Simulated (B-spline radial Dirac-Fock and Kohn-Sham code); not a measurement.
Neutral No. Method: Dirac partial waves in the static Dirac–Fock field with Furness–McCarthy exchange, no polarisation or absorption (computed with a B-spline radial atomic code).

Predict the main features of the following plot. Differential cross section for elastic electron scattering and the Sherman function against angle at 1.82 keV and 157 keV, computed at the marked angles.

At 1.82 keV the cross section is 286 bohr²/sr at 0°, 0.044 at 90° and 0.92 at 180°, with minima near 60°, 100° and 140°; among the marked angles the Sherman function is largest in size at 100° (−0.66), though it can peak far more sharply between them at a deep minimum; the integral is 8.74 bohr². At 157 keV the cross section is 1240 bohr²/sr at 0°, 2.1 × 10⁻⁴ at 90° and 7.7 × 10⁻⁵ at 180°, without a marked minimum on this grid; among the marked angles the Sherman function is largest in size at 130° (−0.63); the integral is 0.827 bohr².

The result:

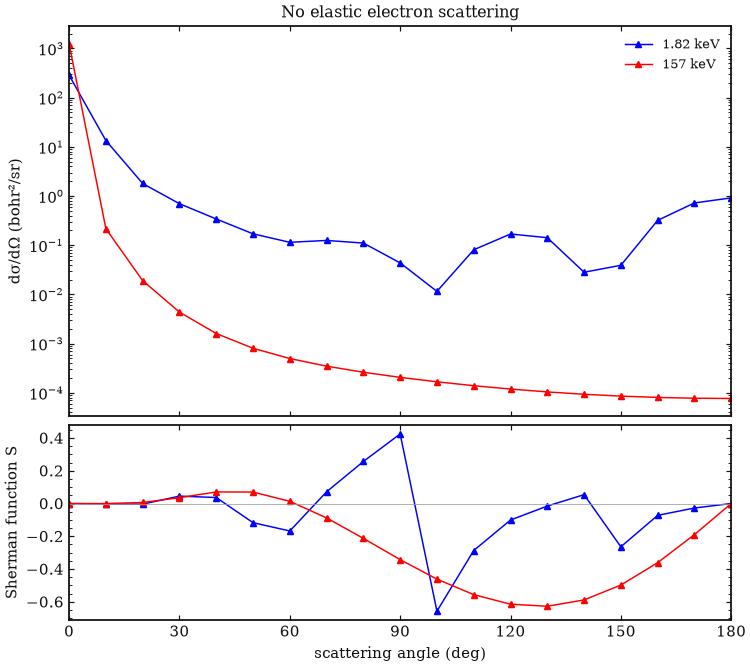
